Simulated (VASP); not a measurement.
Run report: Hf$_{2}$Pd$_{2}$Se$_{2}$Br$_{2}$O$_{3}$, geometry relaxation (part 1 of 3)

The run: geometry relaxation of Hf$_{2}$Pd$_{2}$Se$_{2}$Br$_{2}$O$_{3}$ (P4/mmm, 11 atoms in the cell). Method and program: Kohn-Sham DFT of a periodic cell, PBE, VASP PAW PBE potentials, recommended (VASP 6.6.1).

The structure was made by a generator; it need not be a known phase. The run did not end well.

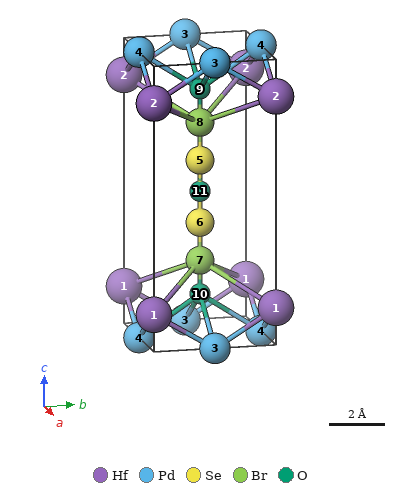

The input geometry (ball-and-stick view of the cell of the calculation, seen slightly off an axis; atoms are numbered from 1 in the order of the input).

**INCAR**
```
  ALGO = Fast
  EDIFF = 1E-4
  EDIFFG = -0.08
  ENCUT = 520
  GGA = PE
  IBRION = 2
  ISIF = 3
  ISMEAR = 0
  LASPH = T
  LCHARG = F
  LREAL = Auto
  LWAVE = F
  NELM = 60
  NSW = 24
  PREC = Normal
  SIGMA = 0.15
```

**KPOINTS**
```
k-points
0
Gamma
  3 3 2
```

**POSCAR**
```
Hf2Pd2Se2Br2O3
1.0
    4.6342048500      0.0000000000      0.0000000000
    0.0000000000      4.6342048500      0.0000000000
    0.0000000000      0.0000000000     10.8336727100
Hf Pd Se Br O
2 2 2 2 3
Direct
    0.0000000000      0.0000000000      0.1298870600
    0.0000000000      0.0000000000      0.8701129400
    0.0000000000      0.5000000000      0.0000000000
    0.5000000000      0.0000000000      0.0000000000
    0.5000000000      0.5000000000      0.6089369500
    0.5000000000      0.5000000000      0.3910630500
    0.5000000000      0.5000000000      0.2584308600
    0.5000000000      0.5000000000      0.7415691400
    0.5000000000      0.5000000000      0.8588662700
    0.5000000000      0.5000000000      0.1411337300
    0.5000000000      0.5000000000      0.5000000000
```

Command:
```bash
cat potpaw_PBE.64/Hf_pv/POTCAR potpaw_PBE.64/Pd/POTCAR potpaw_PBE.64/Se/POTCAR potpaw_PBE.64/Br/POTCAR potpaw_PBE.64/O/POTCAR > POTCAR
mpirun -np 4 vasp_std > vasp.out
```

**OSZICAR**
```
N       E                     dE             d eps       ncg     rms          rms(c)
DAV:   1     0.777510333915E+03    0.77751E+03   -0.42986E+04   624   0.148E+03
DAV:   2     0.103934916958E+03   -0.67358E+03   -0.65429E+03   764   0.364E+02
DAV:   3     0.444719392429E+02   -0.59463E+02   -0.58297E+02   816   0.965E+01
DAV:   4     0.424860400967E+02   -0.19859E+01   -0.19402E+01   808   0.161E+01
DAV:   5     0.424184246664E+02   -0.67615E-01   -0.66710E-01   824   0.257E+00    0.129E+02
RMM:   6     0.578571001359E+02    0.15439E+02   -0.45521E+01   656   0.248E+01    0.779E+01
RMM:   7     0.464664436821E+02   -0.11391E+02   -0.55112E+01   659   0.291E+01    0.359E+01
RMM:   8     0.603518272255E+02    0.13885E+02   -0.12499E+01   632   0.136E+01    0.110E+01
RMM:   9     0.608160492488E+02    0.46422E+00   -0.66910E+00   688   0.697E+00    0.734E+00
RMM:  10     0.609168506544E+02    0.10080E+00   -0.11222E+00   678   0.371E+00    0.374E+00
RMM:  11     0.608988323891E+02   -0.18018E-01   -0.44709E-01   773   0.146E+00    0.289E+00
RMM:  12     0.608983944101E+02   -0.43798E-03   -0.79489E-02   655   0.893E-01    0.168E+00
RMM:  13     0.609118085462E+02    0.13414E-01   -0.30418E-02   692   0.462E-01    0.110E+00
RMM:  14     0.609156159248E+02    0.38074E-02   -0.19626E-02   713   0.312E-01    0.425E-01
RMM:  15     0.609159840594E+02    0.36813E-03   -0.91286E-03   679   0.173E-01    0.177E-01
RMM:  16     0.609157975060E+02   -0.18655E-03   -0.22664E-03   618   0.829E-02    0.129E-01
RMM:  17     0.609157702764E+02   -0.27230E-04   -0.91079E-04   482   0.577E-02
   1 F= 0.60915770E+02 E0= 0.60988688E+02  d E =0.609158E+02
       N       E                     dE             d eps       ncg     rms          rms(c)
DAV:   1    -0.162868586880E+04   -0.16896E+04   -0.29499E+04   812   0.670E+02    0.100E+03
RMM:   2     0.373917390667E+03    0.20026E+04   -0.23612E+03   959   0.245E+02    0.580E+02
RMM:   3     0.234676560650E+04    0.19728E+04   -0.23385E+02  1069   0.208E+02    0.179E+02
RMM:   4     0.268574783081E+04    0.33898E+03    0.12113E+02  1110   0.154E+02    0.245E+02
RMM:   5     0.245264551337E+04   -0.23310E+03   -0.44049E+02  1108   0.108E+02    0.392E+02
RMM:   6     0.325910225887E+04    0.80646E+03    0.10476E+03  1106   0.146E+02    0.170E+02
RMM:   7     0.336807767429E+04    0.10898E+03    0.46221E+02  1118   0.127E+02    0.160E+02
RMM:   8     0.340873253182E+04    0.40655E+02    0.15088E+02  1114   0.118E+02    0.163E+02
RMM:   9     0.339335065305E+04   -0.15382E+02   -0.25411E+01  1120   0.110E+02    0.171E+02
RMM:  10     0.338915655577E+04   -0.41941E+01   -0.43980E+01  1122   0.105E+02    0.176E+02
RMM:  11     0.327475960128E+04   -0.11440E+03   -0.17664E+02  1094   0.919E+01    0.231E+02
RMM:  12     0.359797392864E+04    0.32321E+03    0.28623E+02  1106   0.119E+02    0.116E+02
RMM:  13     0.376028034465E+04    0.16231E+03    0.26588E+02  1106   0.140E+02    0.117E+02
RMM:  14     0.375960519012E+04   -0.67515E+00    0.26627E+01  1124   0.131E+02    0.114E+02
RMM:  15     0.376506992938E+04    0.54647E+01   -0.18420E+01  1121   0.130E+02    0.119E+02
RMM:  16     0.376185895947E+04   -0.32110E+01   -0.45305E+01  1124   0.128E+02    0.138E+02
RMM:  17     0.375536862492E+04   -0.64903E+01   -0.79837E+01  1114   0.124E+02    0.127E+02
RMM:  18     0.374593808871E+04   -0.94305E+01   -0.91322E+01  1119   0.121E+02    0.131E+02
RMM:  19     0.373422758067E+04   -0.11711E+02   -0.10830E+02  1125   0.117E+02    0.128E+02
RMM:  20     0.373134636209E+04   -0.28812E+01   -0.83345E+01  1112   0.116E+02    0.126E+02
RMM:  21     0.372986421359E+04   -0.14821E+01   -0.48416E+01  1117   0.110E+02    0.999E+01
RMM:  22     0.373122127551E+04    0.13571E+01   -0.35279E+01  1129   0.105E+02    0.993E+01
RMM:  23     0.374138687612E+04    0.10166E+02    0.75875E+00  1111   0.103E+02    0.118E+02
RMM:  24     0.373801945163E+04   -0.33674E+01   -0.30065E+01  1120   0.101E+02    0.118E+02
RMM:  25     0.373465583379E+04   -0.33636E+01   -0.37167E+01  1134   0.999E+01    0.118E+02
RMM:  26     0.373364304992E+04   -0.10128E+01   -0.69871E+01  1120   0.981E+01    0.102E+02
RMM:  27     0.372543658274E+04   -0.82065E+01   -0.10698E+02  1126   0.971E+01    0.960E+01
RMM:  28     0.370890728324E+04   -0.16529E+02   -0.10907E+02  1133   0.977E+01    0.918E+01
RMM:  29     0.370421853657E+04   -0.46887E+01   -0.50308E+01  1133   0.963E+01    0.941E+01
RMM:  30     0.369961106016E+04   -0.46075E+01   -0.47575E+01  1132   0.949E+01    0.916E+01
RMM:  31     0.370073259594E+04    0.11215E+01   -0.46940E+00  1122   0.930E+01    0.837E+01
RMM:  32     0.371072715206E+04    0.99946E+01    0.53092E+01  1121   0.916E+01    0.904E+01
RMM:  33     0.372086969503E+04    0.10143E+02    0.42677E+01  1131   0.883E+01    0.962E+01
RMM:  34     0.372014387799E+04   -0.72582E+00   -0.24863E+00  1122   0.873E+01    0.984E+01
RMM:  35     0.372489971823E+04    0.47558E+01    0.14982E+01  1123   0.850E+01    0.108E+02
RMM:  36     0.372748395217E+04    0.25842E+01    0.78644E-01  1123   0.835E+01    0.123E+02
RMM:  37     0.372708819580E+04   -0.39576E+00   -0.56614E+00  1097   0.822E+01    0.123E+02
RMM:  38     0.372609447824E+04   -0.99372E+00   -0.86553E+00  1092   0.811E+01    0.124E+02
RMM:  39     0.372509013833E+04   -0.10043E+01   -0.10766E+01  1100   0.799E+01    0.126E+02
RMM:  40     0.372495901923E+04   -0.13112E+00   -0.60213E+00  1114   0.789E+01    0.126E+02
RMM:  41     0.372464074038E+04   -0.31828E+00   -0.46401E+00  1116   0.780E+01    0.126E+02
RMM:  42     0.372402022521E+04   -0.62052E+00   -0.57799E+00  1120   0.772E+01    0.127E+02
RMM:  43     0.372369621956E+04   -0.32401E+00   -0.11309E+01  1090   0.759E+01    0.125E+02
RMM:  44     0.372362536742E+04   -0.70852E-01   -0.12188E+01  1116   0.747E+01    0.121E+02
RMM:  45     0.372319267932E+04   -0.43269E+00   -0.64998E+00  1109   0.735E+01    0.125E+02
RMM:  46     0.372243782742E+04   -0.75485E+00   -0.69740E+00  1088   0.727E+01    0.127E+02
RMM:  47     0.372134439863E+04   -0.10934E+01   -0.10340E+01  1115   0.717E+01    0.131E+02
RMM:  48     0.372061889383E+04   -0.72550E+00   -0.71660E+00  1093   0.712E+01    0.134E+02
RMM:  49     0.372002049198E+04   -0.59840E+00   -0.70083E+00  1082   0.703E+01    0.135E+02
RMM:  50     0.371931178022E+04   -0.70871E+00   -0.76684E+00  1082   0.696E+01    0.136E+02
RMM:  51     0.371857385657E+04   -0.73792E+00   -0.61120E+00  1082   0.689E+01    0.138E+02
RMM:  52     0.371828659334E+04   -0.28726E+00    0.51176E+00  1129   0.686E+01    0.146E+02
RMM:  53     0.371785838053E+04   -0.42821E+00   -0.65325E+00  1108   0.679E+01    0.147E+02
RMM:  54     0.371752263298E+04   -0.33575E+00   -0.33036E+00  1082   0.672E+01    0.149E+02
RMM:  55     0.371679116131E+04   -0.73147E+00   -0.70097E+00  1082   0.666E+01    0.151E+02
RMM:  56     0.371639090285E+04   -0.40026E+00   -0.48068E+00  1082   0.660E+01    0.152E+02
RMM:  57     0.371401693207E+04   -0.23740E+01   -0.12587E+01  1134   0.658E+01    0.142E+02
RMM:  58     0.371304290753E+04   -0.97402E+00   -0.12782E+01  1104   0.650E+01    0.144E+02
RMM:  59     0.371202634395E+04   -0.10166E+01   -0.77534E+00  1103   0.647E+01    0.152E+02
RMM:  60     0.371065170350E+04   -0.13746E+01   -0.67097E+00  1094   0.644E+01
   2 F= 0.37106517E+04 E0= 0.37106632E+04  d E =0.364974E+04
```

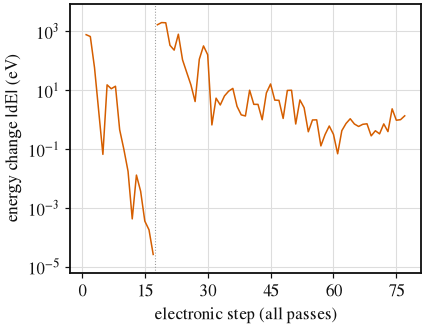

Convergence of the self-consistent field: energy change |dE| against the electronic step. Each stretch between dotted lines is the SCF of one geometry step of a relaxation. The 2 ionic steps take 17 to 60 electronic steps each. The density is held fixed in the first few steps, and dE rises again when its update begins.

**Parts of OUTCAR**
```
EDIFF = 1E-4
   EDIFFG = -0.08
   ENCUT = 520
   GGA = PE
   IBRION = 2
   ISIF = 3
   ISMEAR = 0
   LASPH = T
   LREAL = Auto
   NELM = 60
   NSW = 24
   PREC = Normal

 ion  position               nearest neighbor table
   1  0.000  0.000  0.130-   3 2.71   4 2.71   3 2.71   4 2.71   2 2.81
   2  0.000  0.000  0.870-   3 2.71   4 2.71   3 2.71   4 2.71   1 2.81
   3  0.000  0.500  0.000-   1 2.71   2 2.71   1 2.71   2 2.71   4 3.28   4 3.28   4 3.28   4 3.28

   4  0.500  0.000  0.000-   1 2.71   2 2.71   1 2.71   2 2.71   3 3.28   3 3.28   3 3.28   3 3.28

   5  0.500  0.500  0.609-  11 1.18   8 1.44   6 2.36
   6  0.500  0.500  0.391-  11 1.18   7 1.44   5 2.36
   7  0.500  0.500  0.258-  10 1.27   6 1.44
   8  0.500  0.500  0.742-   9 1.27   5 1.44
   9  0.500  0.500  0.859-   8 1.27
  10  0.500  0.500  0.141-   7 1.27
  11  0.500  0.500  0.500-   5 1.18   6 1.18

 -----------------------------------------------------------------------------
|                                                                             |
|           W    W    AA    RRRRR   N    N  II  N    N   GGGG   !!!           |
|           W    W   A  A   R    R  NN   N  II  NN   N  G    G  !!!           |
|           W    W  A    A  R    R  N N  N  II  N N  N  G       !!!           |
|           W WW W  AAAAAA  RRRRR   N  N N  II  N  N N  G  GGG   !            |
|           WW  WW  A    A  R   R   N   NN  II  N   NN  G    G                |
|           W    W  A    A  R    R  N    N  II  N    N   GGGG   !!!           |
|                                                                             |
|     The distance between some ions is very small. Please check the          |
|     nearest-neighbor list in the OUTCAR file.                               |
|     I HOPE YOU KNOW WHAT YOU ARE DOING!                                     |
|                                                                             |
 -----------------------------------------------------------------------------

  LATTYP: Found a simple tetragonal cell.
 ALAT       =     4.6342048500
 C/A-ratio  =     2.3377630167

  Lattice vectors:

 A1 = (   4.6342048500,   0.0000000000,   0.0000000000)
 A2 = (   0.0000000000,   4.6342048500,   0.0000000000)
 A3 = (   0.0000000000,   0.0000000000,  10.8336727100)

Analysis of symmetry for initial positions (statically):
=====================================================================
 Subroutine PRICEL returns:
 Original cell was already a primitive cell.

 Routine SETGRP: Setting up the symmetry group for a
 simple tetragonal supercell.

 Subroutine GETGRP returns: Found 16 space group operations
 (whereof 16 operations were pure point group operations)
 out of a pool of 16 trial point group operations.

The static configuration has the point symmetry D_4h.

Analysis of symmetry for dynamics (positions and initial velocities):
=====================================================================
 Subroutine PRICEL returns:
 Original cell was already a primitive cell.

 Routine SETGRP: Setting up the symmetry group for a
 simple tetragonal supercell.

 Subroutine GETGRP returns: Found 16 space group operations
 (whereof 16 operations were pure point group operations)
 out of a pool of 16 trial point group operations.

The dynamic configuration has the point symmetry D_4h.

 Subroutine INISYM returns: Found 16 space group operations
 (whereof 16 operations are pure point group operations),
 and found     1 'primitive' translations

----------------------------------------------------------------------------------------

                                     Primitive cell

  volume of cell :     232.6624

  direct lattice vectors                    reciprocal lattice vectors
     4.634204850  0.000000000  0.000000000     0.215786749  0.000000000  0.000000000
     0.000000000  4.634204850  0.000000000     0.000000000  0.215786749  0.000000000
     0.000000000  0.000000000 10.833672710     0.000000000  0.000000000  0.092304801

  length of vectors
     4.634204850  4.634204850 10.833672710     0.215786749  0.215786749  0.092304801

  position of ions in fractional coordinates (direct lattice)
     0.000000000  0.000000000  0.129887060
     0.000000000  0.000000000  0.870112940
     0.000000000  0.500000000  0.000000000
     0.500000000  0.000000000  0.000000000
     0.500000000  0.500000000  0.608936950
     0.500000000  0.500000000  0.391063050
     0.500000000  0.500000000  0.258430860
     0.500000000  0.500000000  0.741569140
     0.500000000  0.500000000  0.858866270
     0.500000000  0.500000000  0.141133730
     0.500000000  0.500000000  0.500000000

  ion indices of the primitive-cell ions
   primitive index   ion index
                 1           1
                 2           2
                 3           3
                 4           4
                 5           5
                 6           6
                 7           7
                 8           8
                 9           9
                10          10
                11          11

----------------------------------------------------------------------------------------

 KPOINTS: k-points

Automatic generation of k-mesh.
 Grid dimensions read from file:
 generate k-points for:    3    3    2

 Generating k-lattice:

  Cartesian coordinates                     Fractional coordinates (reciprocal lattice)
     0.071928916  0.000000000  0.000000000     0.333333333  0.000000000  0.000000000
     0.000000000  0.071928916  0.000000000     0.000000000  0.333333333  0.000000000
     0.000000000  0.000000000  0.046152400     0.000000000  0.000000000  0.500000000

  Length of vectors
     0.071928916  0.071928916  0.046152400

  Shift w.r.t. Gamma in fractional coordinates (k-lattice)
     0.000000000  0.000000000  0.000000000

 Subroutine IBZKPT returns following result:
 ===========================================

 Found      6 irreducible k-points:

 Following reciprocal coordinates:
            Coordinates               Weight
  0.000000  0.000000  0.000000      1.000000
  0.333333  0.000000  0.000000      4.000000
  0.333333  0.333333  0.000000      4.000000
  0.000000  0.000000  0.500000      1.000000
  0.333333  0.000000  0.500000      4.000000
  0.333333  0.333333  0.500000      4.000000
```

Timing: the PBE cell relaxation behind this (11 atoms in its input) lasted 48 s of wall time on 4 MPI ranks of AMD EPYC 9R45 (Zen 5). The host was shared, so the time is rough.
